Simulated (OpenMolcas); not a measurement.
# A workflow on CH3Al (SMILES C[Al])

Aim: the energy (HF/ANO-R0), then the energy (CASSCF(2,2)/ANO-R1), then the energy along one coordinate (CASPT2(2,2)/ANO-R1), then the energy along one coordinate (SC-NEVPT2(2,2)/ANO-R1), then the energy along one coordinate (MC-PDFT[tPBE](2,2)/ANO-R1) of CH3Al. 

The results are computed with OpenMolcas 26.06.

**1. The molecule**

CH3Al: 5 atoms, total charge 0, spin state singlet. SMILES: `C[Al]`. The coordinates come from a PBE0-D4/def2-TZVP relaxation.

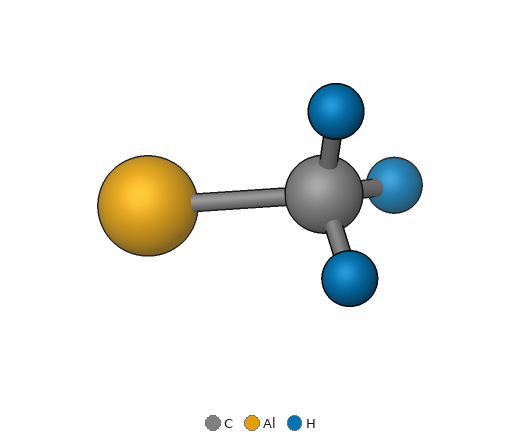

Viewed from a chosen angle; carbon grey, aluminium amber, hydrogen blue.

**2. The energy at HF/ANO-R0 (sfX2C) (run 1)**

mol.xyz reads:

```xyz
5

C     -0.131220    -0.057510     0.054000
Al     1.572690     0.689240    -0.647230
H     -0.230740    -1.127460    -0.171770
H     -0.205100     0.049890     1.144270
H     -1.005630     0.445840    -0.379270
```

step1.input reads:

```
>>> EXPORT MOLCAS_PRINT=2
&GATEWAY
COORD=mol.xyz
BASIS=ANO-R0
GROUP=NoSym
&SEWARD
&SCF
PRORBITALS=0
&LOCALISATION
OCCUPIED
FREEZE
PIPEK-MEZEY
&LOCALISATION
FILEORB=$Project.LocOrb
VIRTUAL
PIPEK-MEZEY
```

Command:

```bash
$ export MOLCAS_MEM=1860
$ pymolcas step1.input > step1.log
```

Standard output:

```text
--- Start Module: gateway ---
[...]
--- Stop Module: gateway /rc=_RC_ALL_IS_WELL_ ---
[...]
      Basis functions           17
[...]
       Convergence after   9 Iterations
[...]
::    Total SCF energy                               -281.7209286502
[...]
      Total spin, S                                     0.0000000000
[...]
      Total electronic charge=   22.000000
      Total            charge=   -0.000000
[...]
      Dipole Moment (debye):
      Origin of the operator (angstrom)=    0.9381    0.4111   -0.3861
                   X= -1.9139E-01               Y= -8.3891E-02               Z=  7.8758E-02           Total=  2.2331E-01
      Quadrupole Moment (debye*angstrom):
[...]
--- Start Module: localisation ---
[...]
--- Stop Module: localisation /rc=_RC_ALL_IS_WELL_ ---
--- Start Module: localisation ---
[...]
--- Stop Module: localisation /rc=_RC_ALL_IS_WELL_ ---
[...]
```

It took 2.2 s on 1 thread of Arm Neoverse V1, shared host; peak memory 0.37 GiB.

**3. A single-point energy at CASSCF(2,2)/ANO-R1 (sfX2C) (run 2)**

mol.xyz is that of step 2.

step2.inp reads:

```
&gateway
 coord = mol.xyz
 basis = ANO-R0
 group = NoSym

&seward

&rasscf
 fileorb = $CurrDir/step1.LocOrb
 alter = 2
 1 10 11
 1 12 15
 spin = 1
 nactel = 2 0 0
 inactive = 10
 ras2 = 2
 orblisting = Nothing
>>> COPY $Project.RunFile RUNFIL1
>>> COPY $Project.RasOrb INPORB

&gateway
 coord = mol.xyz
 basis = ANO-R1
 group = NoSym

&seward
>>> COPY $Project.RunFile RUNFIL2

&expbas

&rasscf
 fileorb = $Project.ExpOrb
 spin = 1
 nactel = 2 0 0
 inactive = 10
 ras2 = 2
 orblisting = Nothing
```

Command:

```bash
$ export MOLCAS_MEM=1860
$ pymolcas step2.inp > step2.log
```

Standard output:

```text
--- Start Module: gateway ---
[...]
      Basis functions           17
[...]
      Number of active orbitals                  2
[...]
      Spin quantum number                      0.0
[...]
      Active orbitals                            2
[...]
      Number of CSFs                             3
[...]
      Number of root(s) required                 1
[...]
      Convergence after 11 iterations
[...]
      printout of CI-coefficients larger than  0.05 for root  1
      energy=    -281.731588
      conf/sym  11     Coeff  Weight
             1  20   0.99398 0.98799
             3  02  -0.10958 0.01201
      Natural orbitals and occupation numbers for root  1
      sym 1:   1.975985   0.024015
      ************************************************************************************************************************
      *                                                    Final results                                                     *
[...]
::    RASSCF root number  1 Total energy:   -281.73158825
[...]
      Basis functions           47
[...]
      Convergence after 12 iterations
[...]
      Natural orbitals and occupation numbers for root  1
      sym 1:   1.978854   0.021146
      ************************************************************************************************************************
      *                                                    Final results                                                     *
[...]
::    RASSCF root number  1 Total energy:   -281.97208253
[...]
      Total electronic charge=   22.000000
      Total            charge=   -0.000000
[...]
      Dipole Moment (debye):
      Origin of the operator (angstrom)=    0.9381    0.4111   -0.3861
                   X= -1.1559E+00               Y= -5.0659E-01               Z=  4.7569E-01           Total=  1.3487E+00
      Quadrupole Moment (debye*angstrom):
[...]
```

Wall time 6 s (1 thread of Arm Neoverse V1, shared host); peak memory 0.38 GiB.

**4. The energy along one coordinate at CASPT2(2,2)/ANO-R1 (sfX2C, ipea shift 0.25 Eh, pt2 variant SS) (run 3)**

step3.inp reads:

```
>>> COPY $CurrDir/step2.RasOrb $Project.RasOrb
>>> ForEach K in (1, 2, 3, 4, 5, 6, 7, 8, 9)

&GATEWAY
  Coord
  $CurrDir/point$K.xyz
  Basis
  ANO-R1
  Group
  NoSym

&SEWARD

&RASSCF
  FileOrb
  $Project.RasOrb
  Spin
  1
  Nactel
  2 0 0
  Inactive
  10
  Ras2
  2
  OrbListing
  Nothing

&CASPT2
  Imaginary
  0.2
  Frozen
  6
>>> EndDo
```

Command:

```bash
$ export MOLCAS_MEM=1860
$ pymolcas step3.inp > step3.log
```

Standard output:

```text
[...]
      Basis functions           47
[...]
      Number of active orbitals                  2
[...]
      Spin quantum number                      0.0
[...]
      Active orbitals                            2
[...]
      Number of CSFs                             3
[...]
      Number of root(s) required                 1
[...]
      Convergence after 10 iterations
[...]
      printout of CI-coefficients larger than  0.05 for root  1
      energy=    -281.954098
      conf/sym  11     Coeff  Weight
             1  20   0.99615 0.99232
             3  02  -0.08763 0.00768
      Natural orbitals and occupation numbers for root  1
      sym 1:   1.984643   0.015357
      ************************************************************************************************************************
      *                                                    Final results                                                     *
[...]
::    RASSCF root number  1 Total energy:   -281.95409796
[...]
::    CASPT2 Root  1     Total energy:   -282.13134916
[...]
      Convergence after 10 iterations
[...]
      Natural orbitals and occupation numbers for root  1
      sym 1:   1.978860   0.021140
      ************************************************************************************************************************
      *                                                    Final results                                                     *
[...]
      Convergence after 13 iterations
[...]
      Convergence after 13 iterations
[...]
      Convergence after 11 iterations
[...]
::    RASSCF root number  1 Total energy:   -281.88397376
[...]
::    CASPT2 Root  1     Total energy:   -282.03501560
[...]
      Convergence after 11 iterations
[...]
::    RASSCF root number  1 Total energy:   -281.88263187
[...]
      Reference weight:           0.94331
[...]
::    CASPT2 Root  1     Total energy:   -282.03250807
[...]
```

It took 32 s on 1 thread of Arm Neoverse V1, shared host; peak memory 0.38 GiB.

The scan, from its lowest point:

| Al2–C1 (Å) | energy (kJ/mol) |
| --- | --- |
| 1.789 | 40.9 |
| 1.988 | 0.0 |
| 2.187 | 8.2 |
| 2.485 | 54.9 |
| 2.883 | 129.9 |
| 3.380 | 208.9 |
| 3.976 | 266.5 |
| 4.772 | 293.9 |
| 5.964 | 300.4 |

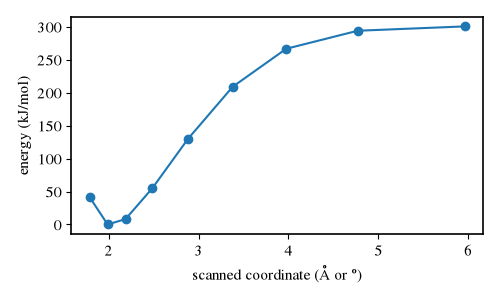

Energy along the scan.

**5. The energy along one coordinate at SC-NEVPT2(2,2)/ANO-R1 (sfX2C, pt2 variant SC-NEVPT2) (run 4)**

step4.input reads:

```
* CH3Al NEVPT2
>>> EXPORT MOLCAS_PRINT=2
>>> COPY $CurrDir/step2.RasOrb $Project.RasOrb
>>> ForEach K in (1, 2, 3, 4, 5, 6, 7, 8, 9)

&GATEWAY
  Coord=$CurrDir/point$K.xyz
  Basis=ANO-R1
  Group=NoSym

&SEWARD

&RASSCF
  FileOrb=$Project.RasOrb
  Spin=1
  Nactel=2 0 0
  Inactive=10
  Ras2=2
  OrbListing=Nothing

&CASPT2
  SC-NEVPT2
  Frozen=6
>>> EndDo
```

Command:

```bash
$ export MOLCAS_MEM=1860
$ pymolcas step4.input > step4.log
```

Standard output:

```text
--- Start Module: gateway ---
[...]
      Basis functions           47
[...]
      Number of active orbitals                  2
[...]
      Spin quantum number                      0.0
[...]
      Active orbitals                            2
[...]
      Number of CSFs                             3
[...]
      Number of root(s) required                 1
[...]
      Convergence after 10 iterations
[...]
      printout of CI-coefficients larger than  0.05 for root  1
      energy=    -281.954098
      conf/sym  11     Coeff  Weight
             1  20   0.99615 0.99232
             3  02  -0.08763 0.00768
      Natural orbitals and occupation numbers for root  1
      sym 1:   1.984643   0.015357
      ************************************************************************************************************************
      *                                                    Final results                                                     *
[...]
::    RASSCF root number  1 Total energy:   -281.95409796
[...]
::    SC-NEVPT2 Root  1     Total energy:   -282.13100095
[...]
      Convergence after 10 iterations
[...]
      Natural orbitals and occupation numbers for root  1
      sym 1:   1.978860   0.021140
      ************************************************************************************************************************
      *                                                    Final results                                                     *
[...]
      Convergence after 13 iterations
[...]
      Convergence after 13 iterations
[...]
      Convergence after 11 iterations
[...]
::    RASSCF root number  1 Total energy:   -281.88397376
[...]
::    SC-NEVPT2 Root  1     Total energy:   -282.03303315
[...]
      Convergence after 11 iterations
[...]
::    RASSCF root number  1 Total energy:   -281.88263187
[...]
::    SC-NEVPT2 Root  1     Total energy:   -282.03069093
[...]
```

Run time: 32 s. Hardware: 1 thread of Arm Neoverse V1, shared host; peak memory 0.38 GiB.

The scan, from its lowest point:

| Al2–C1 (Å) | energy (kJ/mol) |
| --- | --- |
| 1.789 | 42.1 |
| 1.988 | 0.0 |
| 2.187 | 7.0 |
| 2.485 | 53.1 |
| 2.883 | 129.7 |
| 3.380 | 212.1 |
| 3.976 | 271.9 |
| 4.772 | 299.4 |
| 5.964 | 305.5 |

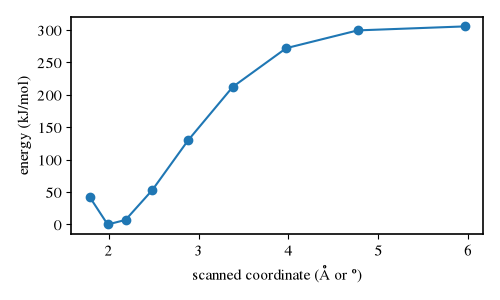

Energy along the scan.

**6. The energy along one coordinate at MC-PDFT[tPBE](2,2)/ANO-R1 (sfX2C) (run 5)**

step5.input reads:

```
* CH3Al MC-PDFT
>>> COPY $CurrDir/step2.RasOrb $Project.RasOrb
>>> ForEach K in (1, 2, 3, 4, 5, 6, 7, 8, 9)
&GATEWAY
Coord=$CurrDir/point$K.xyz
Basis=ANO-R1
Group=NoSym
&SEWARD
&RASSCF
FileOrb=$Project.RasOrb
Spin=1
Nactel=2 0 0
Inactive=10
Ras2=2
OrbListing=Nothing
&MCPDFT
KSDFT=T:PBE
>>> EndDo
```

Command:

```bash
$ export MOLCAS_MEM=1860
$ pymolcas step5.input > step5.log
```

Standard output:

```text
--- Start Module: gateway ---
[...]
      Basis functions           47
[...]
      Number of active orbitals                  2
[...]
      Spin quantum number                      0.0
[...]
      Active orbitals                            2
[...]
      Number of CSFs                             3
[...]
      Number of root(s) required                 1
[...]
      Convergence after 10 iterations
[...]
      printout of CI-coefficients larger than  0.05 for root  1
      energy=    -281.954098
      conf/sym  11     Coeff  Weight
             1  20   0.99615 0.99232
             3  02  -0.08763 0.00768
      Natural orbitals and occupation numbers for root  1
      sym 1:   1.984643   0.015357
      ************************************************************************************************************************
      *                                                    Final results                                                     *
[...]
::    RASSCF root number  1 Total energy:   -281.95409796
[...]
::    MCPDFT root number  1 Total energy:   -282.54475964
[...]
      Convergence after 10 iterations
[...]
      Natural orbitals and occupation numbers for root  1
      sym 1:   1.978860   0.021140
      ************************************************************************************************************************
      *                                                    Final results                                                     *
[...]
      Convergence after 13 iterations
[...]
      Convergence after 13 iterations
[...]
      Convergence after 11 iterations
[...]
::    RASSCF root number  1 Total energy:   -281.88397376
[...]
::    MCPDFT root number  1 Total energy:   -282.44159645
[...]
      Convergence after 11 iterations
[...]
::    RASSCF root number  1 Total energy:   -281.88263187
[...]
::    MCPDFT root number  1 Total energy:   -282.43877308
[...]
```

Wall time 36 s (1 thread of Arm Neoverse V1, shared host); peak memory 0.38 GiB.

The scan, from its lowest point:

| Al2–C1 (Å) | energy (kJ/mol) |
| --- | --- |
| 1.789 | 38.7 |
| 1.988 | 0.0 |
| 2.187 | 8.7 |
| 2.485 | 55.0 |
| 2.883 | 129.9 |
| 3.380 | 211.6 |
| 3.976 | 276.3 |
| 4.772 | 309.5 |
| 5.964 | 316.9 |

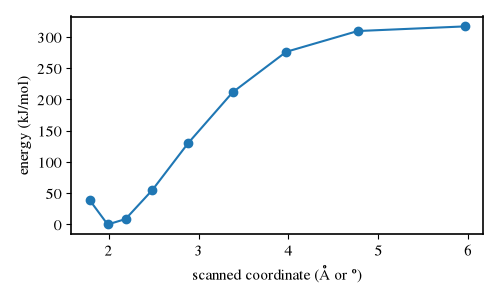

Energy along the scan.

**7. Summary of results**

```
                                                   quantity          value
                             run 1, HF/ANO-R0: total energy  -281.72093 Eh
                            run 1, HF/ANO-R0: dipole moment         0.22 D
                              run 1, HF/ANO-R0: HOMO energy       -7.88 eV
                              run 1, HF/ANO-R0: LUMO energy        1.47 eV
                            run 1, HF/ANO-R0: HOMO–LUMO gap        9.35 eV
                    run 2, CASSCF(2,2)/ANO-R1: total energy  -281.97208 Eh
  run 2, CASSCF(2,2)/ANO-R1: dipole moment (CASSCF density)         1.35 D
       run 3, CASPT2(2,2)/ANO-R1: lowest energy of the scan  -282.14694 Eh
    run 4, SC-NEVPT2(2,2)/ANO-R1: lowest energy of the scan  -282.14705 Eh
run 5, MC-PDFT[tPBE](2,2)/ANO-R1: lowest energy of the scan  -282.55948 Eh
```
